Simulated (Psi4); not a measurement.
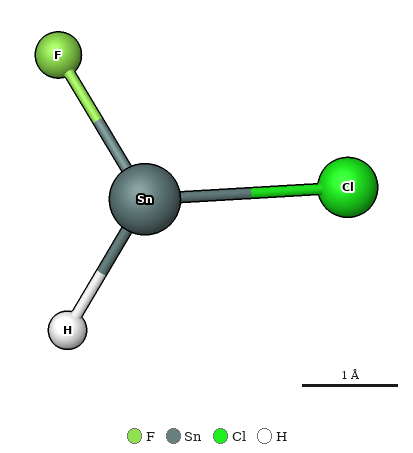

The structure as given in the input (ball-and-stick view, seen on its broad side). Sticks mark near contacts.

## SnHClF: energy and gradient calculation

The run: energy and gradient calculation of SnHClF, multiplicity 2. Method and program: wB97X-D/def2-TZVP, UKS (Psi4 1.11).

The run did not end well. The geometry comes from this level: PBE0-D4/def2-TZVP.

Input file (clfhsn.py):
```python
import psi4

psi4.set_memory('1600 MB')
psi4.set_num_threads(1)
psi4.core.set_output_file('clfhsn.out', False)

molecule = psi4.geometry("""
0 2
F     -1.514800     0.261000     0.860600
Sn    -0.250500    -0.208700    -0.509900
Cl     1.378000    -1.422400     0.633500
H      0.442800     1.309900    -1.004300
symmetry c1
""")

psi4.set_options({
    'basis': 'def2-TZVP',
    'reference': 'uks',
    'scf_type': 'df',
    'diis': False,
    'scf_initial_accelerator': 'none',
    'maxiter': 80,
})

e = psi4.gradient('wb97x-d', molecule=molecule)
print('gradient / Eh bohr^-1')
print(e.np.round(6))
for k, v in sorted(psi4.core.scalar_variables().items()):
    print(f'{k:45s} {v:18.10f}')
```

Launched with:
```bash
python clfhsn.py
```

Log:
```
gradient() will perform analytic gradient computation.

   => Loading Basis Set <=

    Name: DEF2-TZVP
    Role: ORBITAL
    Keyword: BASIS

    !!!  WARNING: ECP capability is in beta. Please check occupations closely.  !!!

   => WB97X-D: Empirical Dispersion <=

    Chai and Head-Gordon Dispersion Correction

        s6 =       1.000000

         ---------------------------------------------------------
                                   SCF
                              UKS Reference
                        1 Threads,   1525 MiB Core
         ---------------------------------------------------------

  ==> Geometry <==

    Molecular point group: c1
    Full point group: C1

    Geometry (in Angstrom), charge = 0, multiplicity = 2:

       Center              X                  Y                   Z               Mass
    ------------   -----------------  -----------------  -----------------  -----------------
         F           -1.456582382747     0.652614916003     0.995823380739    18.998403162730
         SN          -0.192282382747     0.182914916003    -0.374676619261   119.902201630000
         CL           1.436217617253    -1.030785083997     0.768723380739    34.968852682000
         H            0.501017617253     1.701514916003    -0.869076619261     1.007825032230

  Running in c1 symmetry.

  Rotational constants: A =      0.31255  B =      0.09644  C =      0.07524 [cm^-1]
  Rotational constants: A =   9369.99636  B =   2891.20270  C =   2255.52980 [MHz]
  Nuclear repulsion =  174.577244386633652

  Charge       = 0
  Multiplicity = 2
  Electrons    = 49
  Nalpha       = 25
  Nbeta        = 24

  ==> Algorithm <==

  SCF Algorithm Type is DF.
  DIIS disabled.
  MOM disabled.
  Fractional occupation disabled.
  Guess Type is SAD.
  Energy threshold   = 1.00e-08
  Density threshold  = 1.00e-08
  Integral threshold = 1.00e-12

  ==> Primary Basis <==

  Basis Set: DEF2-TZVP
    Blend: DEF2-TZVP
    Number of shells: 44
    Number of basis functions: 124
    Number of Cartesian functions: 143
    Spherical Harmonics?: true
    Max angular momentum: 3

  Core potential: DEF2-TZVP
    Number of shells: 4
    Number of ECP primitives: 18
    Number of ECP core electrons: 28
    Max angular momentum: 3

  ==> DFT Potential <==

   => LibXC <=

    Version 7.1.2

   => Composite Functional: WB97X-D <=

    wB97X-D Hyb-GGA Exchange-Correlation Functional

    Deriv               =              1
    GGA                 =           TRUE
    Meta                =          FALSE

    Exchange Hybrid     =           TRUE
    MP2 Hybrid          =          FALSE

   => Exchange-Correlation Functionals <=

    1.0000   wB97X-D range-separated functional

   => Exact (HF) Exchange <=

    0.7780            HF,LR [omega = 0.2000]
    0.2220               HF

   => LibXC Density Thresholds  <==

    XC_HYB_GGA_XC_WB97X_D:  1.00E-14

   => Molecular Quadrature <=

    Radial Scheme          =       TREUTLER
    Pruning Scheme         =           NONE
    Nuclear Scheme         =       TREUTLER

    Blocking Scheme        =         OCTREE
    BS radius alpha        =              1
    Pruning alpha          =              1
    Radial Points          =             75
    Spherical Points       =            302
    Total Points           =          87194
    Total Blocks           =            702
    Max Points             =            256
    Max Functions          =            118
    Weights Tolerance      =       1.00E-15

   => Loading Basis Set <=

    Name: (DEF2-TZVP AUX)
    Role: JKFIT
    Keyword: DF_BASIS_SCF

  ==> Integral Setup <==

  DFHelper Memory: AOs need 0.152 GiB; user supplied 0.891 GiB.
  SCF_SUBTYPE=INCORE selected. In-core MEM_DF algorithm will be used.
  Using in-core AOs.

  ==> MemDFJK: Density-Fitted J/K Matrices <==

    J tasked:                   Yes
    K tasked:                   Yes
    wK tasked:                  Yes
    Omega:                2.000E-01
    Memory [MiB]:               912
    Algorithm:                 Core
    Schwarz Cutoff:           1E-12
    Mask sparsity (%):       3.5380
    Fitting Condition:        1E-10

   => Auxiliary Basis Set <=

  Basis Set: (DEF2-TZVP AUX)
    Blend: DEF2-UNIVERSAL-JKFIT
    Number of shells: 115
    Number of basis functions: 441
    Number of Cartesian functions: 577
    Spherical Harmonics?: true
    Max angular momentum: 5

  Cached 100.0% of DFT collocation blocks in 0.227 [GiB].

  Minimum eigenvalue in the overlap matrix is 4.0306250954E-03.
  Reciprocal condition number of the overlap matrix is 9.4582547412E-04.
    Using symmetric orthogonalization.

  ==> Pre-Iterations <==

  SCF Guess: Superposition of Atomic Densities via on-the-fly atomic UHF (no occupation information).

 WARNING: Atomic UHF is not converging! Try casting from a smaller basis or call Rob at CCMST.
   -------------------------
    Irrep   Nso     Nmo
   -------------------------
     A        124     124
   -------------------------
    Total     124     124
   -------------------------

  ==> Iterations <==

                           Total Energy        Delta E     RMS |[F,P]|

   @DF-UKS iter SAD:  -773.32799170498652   -7.73328e+02   0.00000e+00
   @DF-UKS iter   1:  -774.92402348705014   -1.59603e+00   5.73861e-03
   @DF-UKS iter   2:  -774.90174093921644    2.22825e-02   6.63774e-03
   @DF-UKS iter   3:  -774.83928075289703    6.24602e-02   8.01925e-03
   @DF-UKS iter   4:  -774.14704736712849    6.92233e-01   1.35062e-02
   @DF-UKS iter   5:  -773.89179363563812    2.55254e-01   1.73558e-02
   @DF-UKS iter   6:  -764.20870490297648    9.68309e+00   2.73648e-02
   @DF-UKS iter   7:  -722.13697654687019    4.20717e+01   9.25713e-02
   @DF-UKS iter   8:  -703.59393402422177    1.85430e+01   8.01690e-02
   @DF-UKS iter   9:  -480.64108093242140    2.22953e+02   1.46037e-01
[... 61 lines of further cycles ...]
   @DF-UKS iter  71:  -515.03975339478518   -2.24077e+02   8.84043e-02
   @DF-UKS iter  72:  -290.96260331941880    2.24077e+02   2.00923e-01
   @DF-UKS iter  73:  -515.03975339478541   -2.24077e+02   8.84043e-02
   @DF-UKS iter  74:  -290.96260331941949    2.24077e+02   2.00923e-01
   @DF-UKS iter  75:  -515.03975339478495   -2.24077e+02   8.84043e-02
   @DF-UKS iter  76:  -290.96260331941937    2.24077e+02   2.00923e-01
   @DF-UKS iter  77:  -515.03975339478541   -2.24077e+02   8.84043e-02
   @DF-UKS iter  78:  -290.96260331941846    2.24077e+02   2.00923e-01
   @DF-UKS iter  79:  -515.03975339478518   -2.24077e+02   8.84043e-02
   @DF-UKS iter  80:  -290.96260331941949    2.24077e+02   2.00923e-01

PsiException: Could not converge SCF iterations in 80 iterations.

  Failed to converge.
```

Standard output:
```
Traceback (most recent call last):
  [frames left out]
psi4.driver.p4util.exceptions.SCFConvergenceError: Could not converge SCF iterations in 80 iterations.
```

Outcome:

| quantity | value |
| --- | --- |
| outcome | not converged |
| hardware | 1 thread of Intel Xeon @ 2.90GHz (Ice Lake), 16 GiB of memory available, shared host |
| wall time | 41 s |
| peak memory | 0.59 GiB |

The run did not converge: “psi4.driver.p4util.exceptions.SCFConvergenceError: Could not converge SCF iterations in 80 iterations.” Its last values are not results.
